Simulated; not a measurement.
# Bands of 1T-MgF₂ bilayer along high-symmetry lines

1T-MgF₂ bilayer; a = 3.094 Å in the plane. The bands below were computed with PBE (a plane-wave cutoff of 420 eV and 18 × 18 × 1 k-points). Zero is the top of the valence band.

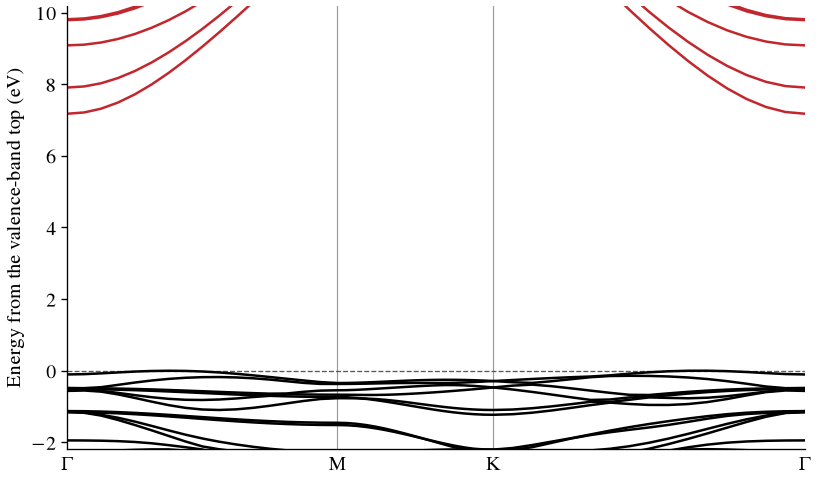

## Read from the plot

1. Where on the path is the highest filled state?
2. Where is the bottom of the conduction band?
3. Is the gap on this path direct, and how large is it?

## Answers

1. Between Γ and K (about 31 % of the way from Γ). Another maximum, between Γ and M (about 37 % of the way from Γ), lies only 1 meV lower.
2. At Γ.
3. Indirect, 7.17 eV; the smallest vertical gap is 7.28 eV.

PBE as a rule gives too small a gap, so the measured one is probably larger.

Cost of the run (SCF, bands and DOS, PBE-D3(BJ), MgF2, 6 atoms, k-mesh 18×18×1, cutoff 420 eV): 27 s of wall time on 2 threads of Intel Xeon Platinum 8375C at 2.90GHz (Ice Lake), shared host.
